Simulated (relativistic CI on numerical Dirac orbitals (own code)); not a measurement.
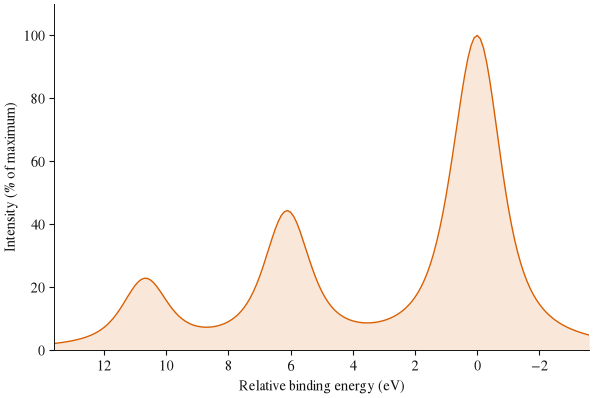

3s photoemission of nominal Cu²⁺ (d⁹) with Δ = 2.8, U_dd = 7.1, U_pd = 8.1, 10Dq = −0.3 (ligand 0), V(eg) = 1.42, V(t2g) = −2.42 eV, final-state hopping scaled by 1. Charge-transfer multiplet model of a cubic metal–ligand cluster, up to 1 ligand hole (L), atomic integrals computed for Dirac–Coulomb–Breit ions and scaled by 0.9, 300 K, Voigt broadening (Lorentzian 1.4 eV, Gaussian 0.8 eV). Energies are counted from the highest peak in the lower part of the range.

What does the figure show?

Answer. The main maxima lie at 0.0 eV (100), 6.1 eV (44) and 10.7 eV (23), heights in % of the largest. The ground state is 76 % d⁹ and 24 % d¹⁰L, with 9.24 d electrons and S = 0.50.

Known limits: exchange splitting of an s hole is too large without intra-shell correlation.
